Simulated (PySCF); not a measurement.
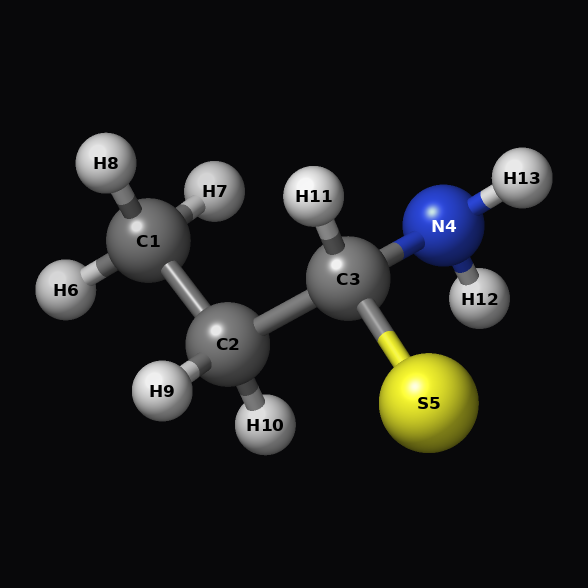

State: neutral, doublet. The geometry was computed by an optimisation with GFN2-xTB. No frequency run is at hand to confirm it as a minimum. Method: UKS B3LYP, pcH-1 on C H N S, non-relativistic (PySCF 2.14.0).

Give the isotropic hyperfine couplings (Fermi-contact term alone) of C1, C2, C3, N4, S5, H6, H7, H8, H9, H10, H11, H12, H13.

```json
{"atom": "C1", "isotope": "13C", "a_iso (MHz)": "4.9"}
{"atom": "C2", "isotope": "13C", "a_iso (MHz)": "7.1"}
{"atom": "C3", "isotope": "13C", "a_iso (MHz)": "−15.3"}
{"atom": "N4", "isotope": "14N", "a_iso (MHz)": "−1.3"}
{"atom": "S5", "isotope": "33S", "a_iso (MHz)": "11.5"}
{"atom": "H6", "isotope": "1H", "a_iso (MHz)": "2.2"}
{"atom": "H7", "isotope": "1H", "a_iso (MHz)": "−0.3"}
{"atom": "H8", "isotope": "1H", "a_iso (MHz)": "−0.3"}
{"atom": "H9", "isotope": "1H", "a_iso (MHz)": "4.4"}
{"atom": "H10", "isotope": "1H", "a_iso (MHz)": "−0.8"}
{"atom": "H11", "isotope": "1H", "a_iso (MHz)": "0.4"}
{"atom": "H12", "isotope": "1H", "a_iso (MHz)": "−5.4"}
{"atom": "H13", "isotope": "1H", "a_iso (MHz)": "−4.9"}
```

The run warned: orbitally degenerate or nearly so: second-order g, spin-orbit hyperfine and D do not apply.

Timing: the PySCF run behind this (13 atoms in its input) took 39 s (wall time) on one thread of Arm Neoverse V2, with a peak memory of 0.76 GiB. The host was shared, so the time is rough.
